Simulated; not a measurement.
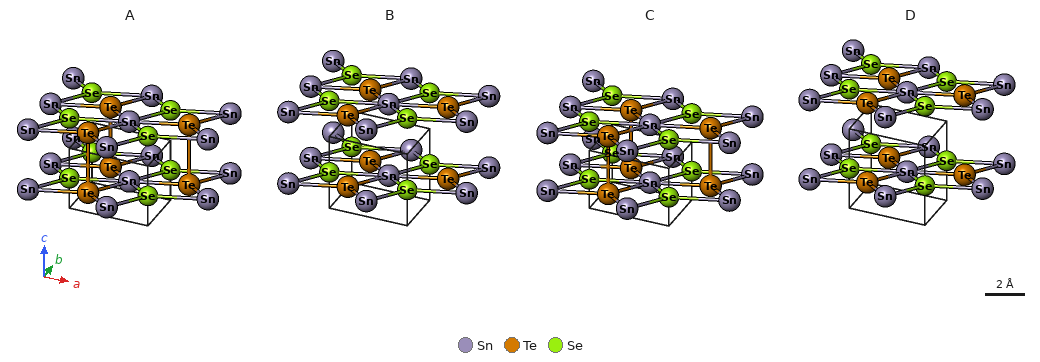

4 geometries from one relaxation of a crystal of SnTeSe (a generated structure, set up in P-6m2) (coarse preliminary run), in shuffled order. A ball-and-stick model of the cell of the calculation, repeated 1 × 1 × 2 with one cell outlined, seen slightly off an axis.

All numbers below come from an electronic-structure code, DFT PBE, scalar-relativistic, plane waves, PAW. Settings: plane-wave cutoff 420 eV; k-point mesh 6 × 6 × 4; occupations gaussian; smearing width 0.1 eV; no spin polarisation; cell and atoms relaxed; force threshold 0.04 eV/Å; at most 70 steps.

Question: Put them in the order of the run, from the start to the converged end.

Answer: D, B, A, C. They are steps 0, 2, 5, 9, at +365 meV per atom, +269 meV per atom, +25.0 meV per atom relative to the last. The atoms keep their places relative to the cell (all moves are under 0.005 Å). Cell: a = b 5.259 → 5.533 Å (+5.2 %), c 4.212 → 3.064 Å (−27.3 %). Volume −19.5 %. Among the contacts that change: Se–Se 4.212 → 3.064 Å, Te–Te 4.212 → 3.064 Å, Se–Sn 3.036 → 3.195 Å, Sn–Te 3.036 → 3.195 Å. The space group stays P-6m2 (No. 187). Over 7 accepted moves (9 points after the start) the energy falls by 365 meV per atom. All forces vanish by symmetry, so only the cell relaxes. Pressure: 1.43 GPa at the start and 0.25 GPa at the end. The line search rejected the trial step at point 7 of the run. The SCF was repeated once at an unchanged geometry on a basis and grid sized afresh for the cell, which shifted the energy by 0.2 meV per atom at most.

Limits of the set-up: the k-point mesh is coarse for a cell with partly filled bands.

Time and hardware: the PBE cell relaxation behind this (3 atoms in its input) took 2.9 min of wall time on one thread of Intel Xeon at 2.5 GHz (Skylake/Cascade Lake), with a peak memory of 0.41 GiB. Command: `dft run input.yaml --threads 1 --pin off --max-ram 2560MiB --backend cpu --events-out ev --progress --plain --runs-dir out`. The host was shared, so the time is rough. The program was a development build.
